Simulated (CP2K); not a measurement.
# [I3]− ([II2]-): PM6

Aim: the energy change on altering one bond length of [I3]− ([II2]-) at PM6, from 2 runs. 

The results are computed with CP2K 2026.2.

1 further run of the same task is left out (set aside as unsound or not needed).

## (1) The molecule

The species is [I3]− (3 atoms), meant as a singlet with charge -1. SMILES: `I[I-]I`. The shape is that of a GFN2-xTB optimisation.

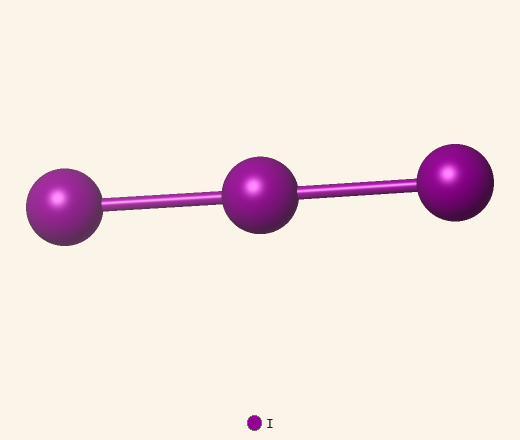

Viewed from a chosen angle; iodine purple.

## (2) Energy and gradient at PM6

Contents of mol.inp:

```
&GLOBAL
  PROJECT_NAME mol
  RUN_TYPE ENERGY_FORCE
  PRINT_LEVEL MEDIUM
&END GLOBAL
&FORCE_EVAL
  METHOD QUICKSTEP
  &DFT
    CHARGE -1
    MULTIPLICITY 1
    &QS
      METHOD PM6
      EPS_DEFAULT 1.0E-10
      &SE
        &COULOMB
          CUTOFF [angstrom] 50
          RC_RANGE [angstrom] 0
        &END COULOMB
        &EXCHANGE
          CUTOFF [angstrom] 50
          RC_RANGE [angstrom] 0
        &END EXCHANGE
      &END SE
    &END QS
    &POISSON
      PERIODIC NONE
      POISSON_SOLVER ANALYTIC
    &END POISSON
    &SCF
      SCF_GUESS ATOMIC
      EPS_SCF 1.0E-06
      MAX_SCF 150
      &DIAGONALIZATION
        ALGORITHM STANDARD
      &END DIAGONALIZATION
      &MIXING
        METHOD DIRECT_P_MIXING
        ALPHA 0.4
      &END MIXING
    &END SCF
    &PRINT
      &MOMENTS
        PERIODIC F
        REFERENCE COM
        MAX_MOMENT 1
      &END MOMENTS
      &MO ON
        ENERGIES T
        OCCUPATION_NUMBERS T
        NDIGITS 6
        &EACH
          QS_SCF 0
        &END EACH
        ADD_LAST NUMERIC
      &END MO
      &HIRSHFELD OFF
      &END HIRSHFELD
    &END PRINT
  &END DFT
  &SUBSYS
    &CELL
      ABC [angstrom] 8 8 13.9
      PERIODIC NONE
    &END CELL
    &COORD
      I     -0.003980    -0.002310     0.003140
      I     -0.016810    -0.022470     2.956090
      I      0.020790     0.024780    -2.959230
    &END COORD
    &TOPOLOGY
      &CENTER_COORDINATES
      &END CENTER_COORDINATES
    &END TOPOLOGY
  &END SUBSYS
  &PRINT
    &FORCES ON
    &END FORCES
  &END PRINT
&END FORCE_EVAL
```

Launch:

```bash
$ OMP_NUM_THREADS=1 cp2k.psmp -i mol.inp -o mol.out
```

What it wrote:

```text
CP2K| version string:                                       CP2K version 2026.2
 CP2K| Input file name                                                   mol.inp

 GLOBAL| Basis set file name                                           BASIS_SET
 GLOBAL| Potential file name                                           POTENTIAL
 GLOBAL| Coordinate file name                                      __STD_INPUT__
 GLOBAL| Method name                                                        CP2K
 GLOBAL| Project name                                                        mol
 GLOBAL| Run type                                                   ENERGY_FORCE
 GLOBAL| FFT library                                                       FFTW3
 GLOBAL| Diagonalization library                                       ScaLAPACK
 GLOBAL| Global print level                                               MEDIUM
 GLOBAL| Total number of message passing processes                             1
 GLOBAL| Number of threads for this process                                    1
 GLOBAL| CPU model name                                                  UNKNOWN

 CELL| Volume [angstrom^3]:                                           889.600000
 CELL| Vector a [angstrom]:       8.000     0.000     0.000   |a| =     8.000000
 CELL| Vector b [angstrom]:       0.000     8.000     0.000   |b| =     8.000000
 CELL| Vector c [angstrom]:       0.000     0.000    13.900   |c| =    13.900000
 CELL| Angle (b,c), alpha [degree]:                                    90.000000
 CELL| Angle (a,c), beta  [degree]:                                    90.000000
 CELL| Angle (a,b), gamma [degree]:                                    90.000000
 CELL| Numerically orthorhombic:                                             YES
 CELL| Periodicity                                                          NONE

 GENERATE|  Preliminary Number of Bonds generated:                             0
 GENERATE|  Achieved consistency in connectivity generation.

                                   2008 - 2015

 SEMIEMPIRICAL|                             Coulomb Integral cutoff/taper values
 SEMIEMPIRICAL| Cutoff [a.u.]                                             94.486
 SEMIEMPIRICAL| Taper  [a.u.]                                             94.486
 SEMIEMPIRICAL| Range  [a.u.]                                              0.000

 SEMIEMPIRICAL|                            Exchange Integral cutoff/taper values
 SEMIEMPIRICAL| Cutoff [a.u.]                                             94.486
 SEMIEMPIRICAL| Taper  [a.u.]                                             94.486
 SEMIEMPIRICAL| Range  [a.u.]                                              0.000

 ATOMIC KIND INFORMATION

  1. Atomic kind: I                                     Number of atoms:       3

     Orbital Basis Set                                             Iodine_STO-6G

       Number of orbital shell sets:                                           3
       Number of orbital shells:                                               3
       Number of primitive Cartesian functions:                               18
       Number of Cartesian basis functions:                                   10
       Number of spherical basis functions:                                    9
       Norm type:                                                              2

     AE Potential information for                                         Iodine
       Gaussian exponent of the core charge distribution:               1.130646
       Electronic configuration (s p d ...):                       2   5   0   0

 MOLECULE KIND INFORMATION

 All atoms are their own molecule, skipping detailed information

 TOTAL NUMBERS AND MAXIMUM NUMBERS

  Total number of            - Atomic kinds:                                   1
                             - Atoms:                                          3
                             - Shell sets:                                     9
                             - Shells:                                         9
                             - Primitive Cartesian functions:                 54
                             - Cartesian basis functions:                     30
                             - Spherical basis functions:                     27

  Maximum angular momentum of the orbital basis functions:                     2

 MODULE QUICKSTEP: ATOMIC COORDINATES IN ANGSTROM

   Atom Kind Element         X             Y             Z       Z(eff)     Mass
      1    1 I    53      3.994030      3.996535      6.954710   7.0000 126.9045
      2    1 I    53      3.981200      3.976375      9.907660   7.0000 126.9045
      3    1 I    53      4.018800      4.023625      3.992340   7.0000 126.9045

 SCF PARAMETERS         Density guess:                                    ATOMIC
                        --------------------------------------------------------
                        max_scf:                                             150
                        max_scf_history:                                       0
                        max_diis:                                              4
                        --------------------------------------------------------
                        eps_scf:                                        1.00E-06
                        eps_scf_history:                                0.00E+00
                        eps_diis:                                       1.00E-01
                        eps_eigval:                                     1.00E-05
                        --------------------------------------------------------
                        level_shift [a.u.]:                             0.000000
                        --------------------------------------------------------
                        Mixing method:                           DIRECT_P_MIXING
                        --------------------------------------------------------
                        No outer SCF

 PW_GRID| Information for grid number                                          1
 PW_GRID| Cutoff [a.u.]                                                      1.0
 PW_GRID| spherical cutoff:                                                   NO
 PW_GRID|   Bounds   1             -4       3                Points:           8
 PW_GRID|   Bounds   2             -4       3                Points:           8
 PW_GRID|   Bounds   3             -6       5                Points:          12
 PW_GRID| Volume element (a.u.^3)   7.817         Volume (a.u.^3)      6003.3184
 PW_GRID| Grid span                                                    FULLSPACE

 POISSON| Solver                                                        ANALYTIC
 POISSON| Periodicity                                                       NONE

 Extrapolation method: initial_guess

 Number of electrons:                                                         22
 Number of occupied orbitals:                                                 11
 Number of molecular orbitals:                                                11

 Number of orbital functions:                                                 27
 Number of independent orbital functions:                                     27

 SCF WAVEFUNCTION OPTIMIZATION

  Step     Update method      Time    Convergence         Total energy    Change
  ------------------------------------------------------------------------------
     1 P_Mix/Diag. 0.40E+00    0.0     0.83546715       -24.5099780986 -2.45E+01
     2 P_Mix/Diag. 0.40E+00    0.0     0.45832331       -25.7050343533 -1.20E+00
     3 P_Mix/Diag. 0.40E+00    0.0     0.25721230       -26.4493892295 -7.44E-01
     4 P_Mix/Diag. 0.40E+00    0.0     0.15199454       -26.9061741952 -4.57E-01
     5 P_Mix/Diag. 0.40E+00    0.0     0.09133300       -27.1840051442 -2.78E-01
     6 DIIS/Diag.  0.30E-02    0.0     0.05483091       -27.3520881734 -1.68E-01
     7 DIIS/Diag.  0.71E-04    0.0     0.00003090       -27.6062203837 -2.54E-01
     8 DIIS/Diag.  0.44E-04    0.0     0.00031073       -27.6062203861 -2.42E-09
     9 DIIS/Diag.  0.12E-03    0.0     0.00014366       -27.6062203745  1.16E-08
    10 DIIS/Diag.  0.43E-05    0.0     0.00000311       -27.6062203969 -2.24E-08
    11 DIIS/Diag.  0.57E-06    0.0     0.00000096       -27.6062203969 -1.87E-11

  *** SCF run converged in    11 steps ***

  Core-core repulsion energy [eV]:                            512.18370100272375
  Core Hamiltonian energy [eV]:                             -1271.06604473242601
  Two-electron integral energy [eV]:                           15.35776736180357
  Electronic energy [eV]:                                   -1263.38716105152412

  Total energy [eV]:                                         -751.20346004880037

  Atomic reference energy [eV]:                               747.70577028062132
  Heat of formation [kcal/mol]:                               -80.65864859080619

 MO| EIGENVALUES AND OCCUPATION NUMBERS
 MO|
 MO|  Index      Eigenvalue [a.u.]        Eigenvalue [eV]             Occupation
 MO|      1              -0.601484             -16.367211               2.000000
 MO|      2              -0.591883             -16.105951               2.000000
 MO|      3              -0.568729             -15.475912               2.000000
 MO|      4              -0.357519              -9.728599               2.000000
 MO|      5              -0.284815              -7.750206               2.000000
 MO|      6              -0.284814              -7.750191               2.000000
 MO|      7              -0.222452              -6.053238               2.000000
 MO|      8              -0.222452              -6.053237               2.000000
 MO|      9              -0.199557              -5.430222               2.000000
 MO|     10              -0.198553              -5.402890               2.000000
 MO|     11              -0.198529              -5.402242               2.000000
 MO| Sum:                                                              22.000000
 MO| E(Fermi):           -0.198529 a.u.         -5.402242 eV

 POPULATION ANALYSIS

  # Atom   Element   Kind        Atomic population                    Net charge
       1      I         1                 7.031763                     -0.031763
       2      I         1                 7.482967                     -0.482967
       3      I         1                 7.485271                     -0.485271
 # Total charge                          22.000000                     -1.000000

 SE_DIPOLE| Dipole type                                             non-periodic
 SE_DIPOLE| Moment [a.u.]           0.00321297       0.00192039      -0.01539770
 SE_DIPOLE| Moment [Debye]          0.00816656       0.00488113      -0.03913705
 SE_DIPOLE| Derivative [a.u.]       0.00000000       0.00000000       0.00000000

 ENERGY| Total FORCE_EVAL ( QS ) energy [hartree]            -27.606220396902931

 FORCES| Atomic forces [hartree/bohr]
 FORCES|   Atom     x               y               z               |f|
 FORCES|      1  1.66511094E-04  9.77166163E-05 -3.79795529E-04   4.26050613E-04
 FORCES|      2  4.04821954E-05  1.06466083E-04 -1.92373446E-02   1.92376818E-02
 FORCES|      3 -2.06993289E-04 -2.04182699E-04  1.96171402E-02   1.96192947E-02
 FORCES| Sum    -4.33680869E-19  1.73472348E-18 -1.11022302E-16
 FORCES| Total atomic force                                       1.11036701E-16

 MEMORY| Estimated peak process memory [MiB]                                 138

 -------------------------------------------------------------------------------
 ----                             MULTIGRID INFO                            ----
 -------------------------------------------------------------------------------
 total grid count     :           342              cutoff [a.u.]            1.00

 -------------------------------------------------------------------------------
 -                                                                             -
 -                                T I M I N G                                  -
 -                                                                             -
 -------------------------------------------------------------------------------
 SUBROUTINE                       CALLS  ASD         SELF TIME        TOTAL TIME
                                MAXIMUM       AVERAGE  MAXIMUM  AVERAGE  MAXIMUM
 CP2K                                 1  1.0    0.004    0.004    0.037    0.037
 qs_forces                            1  2.0    0.000    0.000    0.028    0.028
 qs_energies                          1  3.0    0.000    0.000    0.024    0.024
 scf_env_do_scf                       1  4.0    0.000    0.000    0.022    0.022
 scf_env_do_scf_inner_loop           11  5.0    0.001    0.001    0.022    0.022
 qs_scf_new_mos                      11  6.0    0.000    0.000    0.013    0.013
 rebuild_ks_matrix                   12  6.8    0.000    0.000    0.008    0.008
 build_se_fock_matrix                12  7.8    0.000    0.000    0.008    0.008
 calculate_dm_sparse                 11  7.0    0.000    0.000    0.007    0.007
 cp_dbcsr_plus_fm_fm_t               11  8.0    0.000    0.000    0.007    0.007
 qs_ks_update_qs_env                 11  6.0    0.000    0.000    0.007    0.007
 dbcsr_multiply_generic              11  9.0    0.001    0.001    0.005    0.005
 build_fock_matrix_coulomb           12  8.8    0.002    0.002    0.005    0.005
 qs_init_subsys                       1  2.0    0.001    0.001    0.004    0.004
 build_fock_matrix_exchange          12  8.8    0.003    0.003    0.003    0.003
 -------------------------------------------------------------------------------

 -------------------------------------------------------------------------------
```

Wall time 0.44 s (1 thread of Arm Neoverse N1, shared host); peak memory 0.14 GiB.

[end of part 1 of 2]
